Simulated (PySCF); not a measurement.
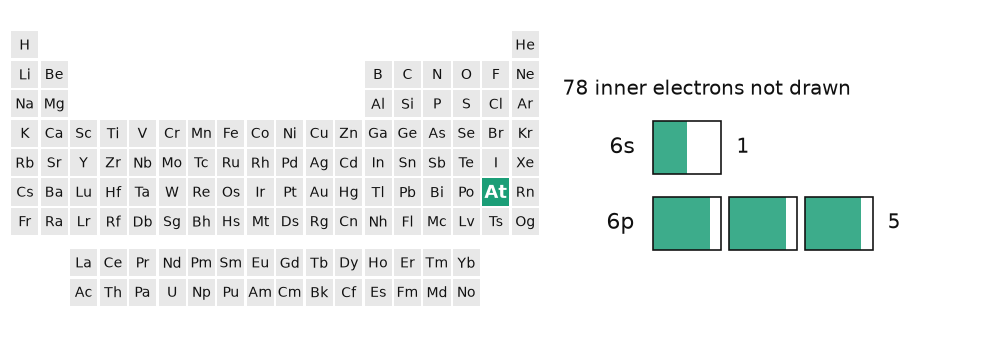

Left, the place of astatine in the periodic table; right, the outer shells of the nominal configuration: a box for each of the 2l + 1 orbitals, shaded by the share of the shell that is filled, with the electron count at the right.

# Atomic calculation, with input and output: At⁺

System: At⁺, configuration 1s2 2s2 2p6 3s2 3p6 3d10 4s2 4p6 4d10 4f14 5s2 5p6 5d10 6s1 6p5, multiplicity 1.
Method: unrestricted CCSD(T), aug-cc-pwCVTZ-DK3, spin-free X2C-1e, Gaussian nucleus (PySCF).

**Outcome**

| quantity | value |
| --- | --- |
| outcome | not converged |
| CCSD correlation | −0.266317 hartree |
| T1 diagnostic | 0.048 |
| hardware | 1 CPU thread, shared host |
| CPU time | 2.1 min (integrals apart) |

**What went wrong**

The run did not meet its convergence test, so its last values are not results. This is not the ground configuration of the species. Caveats: T1 above 0.03; largest double amplitude above 0.15.

**The input**
```python
from pyscf import gto, scf, dft, mp, cc
import basis_set_exchange as bse
mol = gto.M(atom="At 0 0 0", charge=1, spin=0, symmetry="D2h",
            basis=gto.basis.parse(bse.get_basis("aug-cc-pwCVTZ-DK3", elements=["At"], fmt="nwchem")),
            nucmod="G")
mf = scf.UHF(mol).sfx2c1e()
mf.irrep_nelec = {'Ag': (11, 12), 'B1g': (3, 3), 'B2g': (3, 3), 'B3g': (3, 3), 'Au': (1, 1), 'B1u': (7, 7), 'B2u': (7, 7), 'B3u': (7, 6)}
mf.kernel()
mycc = cc.CCSD(mf, frozen=39).run()
mycc.ccsd_t()
```

The script is an equivalent of what the driver set up; the driver started from orbitals of its own, so the log can be shorter than this script's would be, and it computed the properties (radii, ⟨L²⟩, response) afterwards. It held the occupations shell by shell, which the script's counts by irreducible representation don't always enforce.

**The program's output (extracts)**
```
CC2 = 0
CCSD nocc = (np.int64(3), np.int64(3)), nmo = (86, 86)
frozen orbitals [[0, 1, 2, 3, 4, 5, 6, 7, 8, 9, 10, 11, 12, 13, 14, 15, 16, 17, 18, 19, 20, 21, 22, 23, 24, 25, 26, 27, 28, 29, 30, 31, 32, 33, 34, 35, 36, 37, 38], [0, 1, 2, 3, 4, 5, 6, 7, 8, 9, 10, 11, 12, 13, 14, 15, 16, 17, 18, 19, 20, 21, 22, 23, 24, 25, 26, 27, 28, 29, 30, 31, 32, 33, 34, 35, 36, 37, 38]]
max_cycle = 100
direct = 0
conv_tol = 1e-08
conv_tol_normt = 1e-06
diis_space = 8
diis_start_cycle = 0
Init t2, MP2 energy = -0.136549586215314
Init E_corr(UCCSD) = -0.136549586229643
cycle = 1  E_corr(UCCSD) = -0.17107732361524  dE = -0.0345277374  norm(t1,t2) = 0.220409
cycle = 2  E_corr(UCCSD) = -0.19414672990129  dE = -0.0230694063  norm(t1,t2) = 0.207156
cycle = 3  E_corr(UCCSD) = -0.259431255679194  dE = -0.0652845258  norm(t1,t2) = 0.190172
cycle = 4  E_corr(UCCSD) = -0.221047515736913  dE = 0.0383837399  norm(t1,t2) = 0.0720277
cycle = 5  E_corr(UCCSD) = -0.219252376688107  dE = 0.00179513905  norm(t1,t2) = 0.160891
cycle = 6  E_corr(UCCSD) = -0.202113533375049  dE = 0.0171388433  norm(t1,t2) = 0.163976
cycle = 7  E_corr(UCCSD) = -0.217769590746816  dE = -0.0156560574  norm(t1,t2) = 0.178747
cycle = 8  E_corr(UCCSD) = -0.224554943486835  dE = -0.00678535274  norm(t1,t2) = 0.152866
cycle = 9  E_corr(UCCSD) = -0.220128698719363  dE = 0.00442624477  norm(t1,t2) = 0.151197
cycle = 10  E_corr(UCCSD) = -0.253492779670155  dE = -0.033364081  norm(t1,t2) = 0.171608
cycle = 11  E_corr(UCCSD) = -0.252480561335616  dE = 0.00101221833  norm(t1,t2) = 0.0721292
cycle = 12  E_corr(UCCSD) = -0.252748723438695  dE = -0.000268162103  norm(t1,t2) = 0.0738654
cycle = 13  E_corr(UCCSD) = -0.260916463454092  dE = -0.00816774002  norm(t1,t2) = 0.0729321
cycle = 14  E_corr(UCCSD) = -0.257580469789394  dE = 0.00333599366  norm(t1,t2) = 0.0371812
cycle = 15  E_corr(UCCSD) = -0.271498818394861  dE = -0.0139183486  norm(t1,t2) = 0.0530087
cycle = 16  E_corr(UCCSD) = -0.268655085183875  dE = 0.00284373321  norm(t1,t2) = 0.0472805
cycle = 17  E_corr(UCCSD) = -0.264321732926246  dE = 0.00433335226  norm(t1,t2) = 0.0237916
cycle = 18  E_corr(UCCSD) = -0.264892327990094  dE = -0.000570595064  norm(t1,t2) = 0.0265041
cycle = 19  E_corr(UCCSD) = -0.265072544909707  dE = -0.00018021692  norm(t1,t2) = 0.019079
cycle = 20  E_corr(UCCSD) = -0.266344195613323  dE = -0.0012716507  norm(t1,t2) = 0.0100631
cycle = 21  E_corr(UCCSD) = -0.266411318567335  dE = -6.7122954e-05  norm(t1,t2) = 0.0117653
cycle = 22  E_corr(UCCSD) = -0.26665311967969  dE = -0.000241801112  norm(t1,t2) = 0.0124518
cycle = 23  E_corr(UCCSD) = -0.266418587952987  dE = 0.000234531727  norm(t1,t2) = 0.00382049
cycle = 24  E_corr(UCCSD) = -0.266310284895187  dE = 0.000108303058  norm(t1,t2) = 0.00130996
cycle = 25  E_corr(UCCSD) = -0.266298847922833  dE = 1.14369724e-05  norm(t1,t2) = 0.000563497
cycle = 26  E_corr(UCCSD) = -0.266299513982176  dE = -6.66059343e-07  norm(t1,t2) = 0.000440132
cycle = 27  E_corr(UCCSD) = -0.266298818441505  dE = 6.95540671e-07  norm(t1,t2) = 0.000540992
cycle = 28  E_corr(UCCSD) = -0.266301108495727  dE = -2.29005422e-06  norm(t1,t2) = 0.000621286
cycle = 29  E_corr(UCCSD) = -0.26630576396274  dE = -4.65546701e-06  norm(t1,t2) = 0.00043152
cycle = 30  E_corr(UCCSD) = -0.266305775166863  dE = -1.12041225e-08  norm(t1,t2) = 0.00048147
cycle = 31  E_corr(UCCSD) = -0.266308792713941  dE = -3.01754708e-06  norm(t1,t2) = 0.000456897
cycle = 32  E_corr(UCCSD) = -0.266310982578075  dE = -2.18986413e-06  norm(t1,t2) = 0.000273435
cycle = 33  E_corr(UCCSD) = -0.266309796724509  dE = 1.18585357e-06  norm(t1,t2) = 0.000440103
cycle = 34  E_corr(UCCSD) = -0.266307750728351  dE = 2.04599616e-06  norm(t1,t2) = 0.000374806
cycle = 35  E_corr(UCCSD) = -0.266307245518036  dE = 5.05210315e-07  norm(t1,t2) = 0.000241429
cycle = 36  E_corr(UCCSD) = -0.266307817739504  dE = -5.72221468e-07  norm(t1,t2) = 0.000322608
cycle = 37  E_corr(UCCSD) = -0.266307911902271  dE = -9.41627668e-08  norm(t1,t2) = 0.000295902
cycle = 38  E_corr(UCCSD) = -0.266309371632833  dE = -1.45973056e-06  norm(t1,t2) = 0.000236872
cycle = 39  E_corr(UCCSD) = -0.266312349031171  dE = -2.97739834e-06  norm(t1,t2) = 0.000337224
cycle = 40  E_corr(UCCSD) = -0.266312012124034  dE = 3.36907137e-07  norm(t1,t2) = 0.000168259
cycle = 41  E_corr(UCCSD) = -0.266314042301148  dE = -2.03017711e-06  norm(t1,t2) = 0.000325787
cycle = 42  E_corr(UCCSD) = -0.266314414334745  dE = -3.72033597e-07  norm(t1,t2) = 0.000158028
cycle = 43  E_corr(UCCSD) = -0.266316179397292  dE = -1.76506255e-06  norm(t1,t2) = 0.000215
cycle = 44  E_corr(UCCSD) = -0.266316772756119  dE = -5.93358827e-07  norm(t1,t2) = 0.000268132
cycle = 45  E_corr(UCCSD) = -0.2663152549599  dE = 1.51779622e-06  norm(t1,t2) = 0.000201476
cycle = 46  E_corr(UCCSD) = -0.266314677999571  dE = 5.76960329e-07  norm(t1,t2) = 0.00015745
cycle = 47  E_corr(UCCSD) = -0.266314289771818  dE = 3.88227753e-07  norm(t1,t2) = 0.000143163
cycle = 48  E_corr(UCCSD) = -0.266315469223689  dE = -1.17945187e-06  norm(t1,t2) = 0.000180992
cycle = 49  E_corr(UCCSD) = -0.266316767382173  dE = -1.29815848e-06  norm(t1,t2) = 0.000125945
cycle = 50  E_corr(UCCSD) = -0.266316603567247  dE = 1.63814926e-07  norm(t1,t2) = 8.25432e-05
cycle = 51  E_corr(UCCSD) = -0.266316709796663  dE = -1.06229416e-07  norm(t1,t2) = 0.00013795
cycle = 52  E_corr(UCCSD) = -0.266316707065829  dE = 2.73083356e-09  norm(t1,t2) = 0.000143052
cycle = 53  E_corr(UCCSD) = -0.266318217899543  dE = -1.51083371e-06  norm(t1,t2) = 0.00013754
cycle = 54  E_corr(UCCSD) = -0.266317689014822  dE = 5.28884721e-07  norm(t1,t2) = 0.000126047
cycle = 55  E_corr(UCCSD) = -0.266317696569278  dE = -7.55445601e-09  norm(t1,t2) = 0.000158244
cycle = 56  E_corr(UCCSD) = -0.26631773315349  dE = -3.65842118e-08  norm(t1,t2) = 6.97173e-05
cycle = 57  E_corr(UCCSD) = -0.266317774710078  dE = -4.15565876e-08  norm(t1,t2) = 7.74528e-05
cycle = 58  E_corr(UCCSD) = -0.266317761394236  dE = 1.33158417e-08  norm(t1,t2) = 8.30396e-05
cycle = 59  E_corr(UCCSD) = -0.266317952691574  dE = -1.91297338e-07  norm(t1,t2) = 8.04496e-05
cycle = 60  E_corr(UCCSD) = -0.266318205777492  dE = -2.53085918e-07  norm(t1,t2) = 3.22377e-05
cycle = 61  E_corr(UCCSD) = -0.266318002302265  dE = 2.03475227e-07  norm(t1,t2) = 4.05254e-05
cycle = 62  E_corr(UCCSD) = -0.266318080495664  dE = -7.81933986e-08  norm(t1,t2) = 2.85523e-05
cycle = 63  E_corr(UCCSD) = -0.266318050960947  dE = 2.95347165e-08  norm(t1,t2) = 3.16832e-05
cycle = 64  E_corr(UCCSD) = -0.266318011182814  dE = 3.97781335e-08  norm(t1,t2) = 4.05181e-05
cycle = 65  E_corr(UCCSD) = -0.266317984025944  dE = 2.71568703e-08  norm(t1,t2) = 4.01017e-05
cycle = 66  E_corr(UCCSD) = -0.266317974288431  dE = 9.73751252e-09  norm(t1,t2) = 3.16594e-05
cycle = 67  E_corr(UCCSD) = -0.266317906425134  dE = 6.78632971e-08  norm(t1,t2) = 3.44209e-05
cycle = 68  E_corr(UCCSD) = -0.266318080199884  dE = -1.7377475e-07  norm(t1,t2) = 4.41521e-05
cycle = 69  E_corr(UCCSD) = -0.26631798178975  dE = 9.84101339e-08  norm(t1,t2) = 2.38971e-05
cycle = 70  E_corr(UCCSD) = -0.266318009805933  dE = -2.80161834e-08  norm(t1,t2) = 2.80331e-05
cycle = 71  E_corr(UCCSD) = -0.266317818693605  dE = 1.91112328e-07  norm(t1,t2) = 2.06269e-05
cycle = 72  E_corr(UCCSD) = -0.266317653917376  dE = 1.64776229e-07  norm(t1,t2) = 1.36065e-05
cycle = 73  E_corr(UCCSD) = -0.266317641677187  dE = 1.22401888e-08  norm(t1,t2) = 2.09048e-05
cycle = 74  E_corr(UCCSD) = -0.266317637668751  dE = 4.00843642e-09  norm(t1,t2) = 1.64174e-05
cycle = 75  E_corr(UCCSD) = -0.266317642345159  dE = -4.67640837e-09  norm(t1,t2) = 1.60043e-05
cycle = 76  E_corr(UCCSD) = -0.266317684024613  dE = -4.16794534e-08  norm(t1,t2) = 1.6527e-05
cycle = 77  E_corr(UCCSD) = -0.266317590225137  dE = 9.37994754e-08  norm(t1,t2) = 1.96874e-05
cycle = 78  E_corr(UCCSD) = -0.266317643061456  dE = -5.28363188e-08  norm(t1,t2) = 1.51598e-05
cycle = 79  E_corr(UCCSD) = -0.266317583992135  dE = 5.90693217e-08  norm(t1,t2) = 1.81092e-05
cycle = 80  E_corr(UCCSD) = -0.266317318040436  dE = 2.65951699e-07  norm(t1,t2) = 1.97828e-05
cycle = 81  E_corr(UCCSD) = -0.266317469175641  dE = -1.51135205e-07  norm(t1,t2) = 2.01829e-05
cycle = 82  E_corr(UCCSD) = -0.266317455444445  dE = 1.37311958e-08  norm(t1,t2) = 1.18357e-05
cycle = 83  E_corr(UCCSD) = -0.266317415197967  dE = 4.02464774e-08  norm(t1,t2) = 1.31087e-05
cycle = 84  E_corr(UCCSD) = -0.266317424210466  dE = -9.01249886e-09  norm(t1,t2) = 1.19056e-05
cycle = 85  E_corr(UCCSD) = -0.266317478379898  dE = -5.41694322e-08  norm(t1,t2) = 1.2217e-05
cycle = 86  E_corr(UCCSD) = -0.266317413820602  dE = 6.45592965e-08  norm(t1,t2) = 1.59907e-05
cycle = 87  E_corr(UCCSD) = -0.266317482191442  dE = -6.83708405e-08  norm(t1,t2) = 1.15332e-05
cycle = 88  E_corr(UCCSD) = -0.266317430962313  dE = 5.12291297e-08  norm(t1,t2) = 1.30563e-05
cycle = 89  E_corr(UCCSD) = -0.266317281800715  dE = 1.49161598e-07  norm(t1,t2) = 1.67e-05
cycle = 90  E_corr(UCCSD) = -0.266317116093128  dE = 1
```

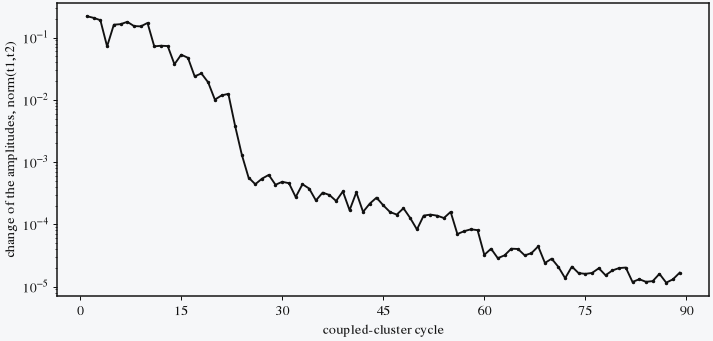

Convergence: change of the amplitudes, norm(t1,t2) against the coupled-cluster cycle. The residual stalls around 2 × 10⁻⁵ from about step 60 on. It goes from 0.22 to 1.7×10⁻⁵ in 89 steps.
